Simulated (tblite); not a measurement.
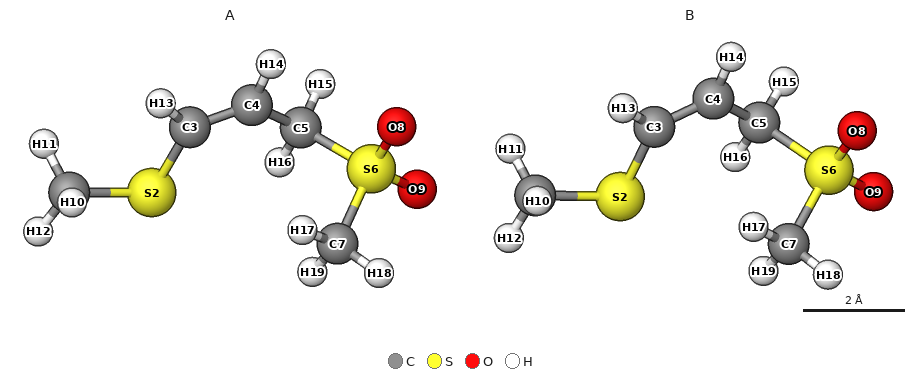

Two geometries of C$_{5}$H$_{10}$O$_{2}$S$_{2}$, drawn at one scale. One is the start of a relaxation, the other its converged end. Style: ball-and-stick. Shown at a tilt.

These are results of tblite, GFN2-xTB geometry optimisation, gas phase, not measurements. 

Question: Which one is relaxed?

Answer: Structure B is the relaxed one. Over 99 geometry steps the energy falls by 3.26 kcal/mol. The atom that moves furthest after the best rigid fit is an H atom (0.25 Å). By element the largest moves are H 0.25 Å, S 0.20 Å, C 0.17 Å, O 0.09 Å. Near-neighbour distances that change, for instance: C–S 1.791 → 1.840 Å, C–S 1.777 → 1.815 Å, C–H 1.101 → 1.080 Å, C–C 1.494 → 1.473 Å. Bond angles that change, for instance: C–C–C 129.4° → 124.5°, S–C–H 117.7° → 113.8°, H–C–H 107.0° → 110.8°.
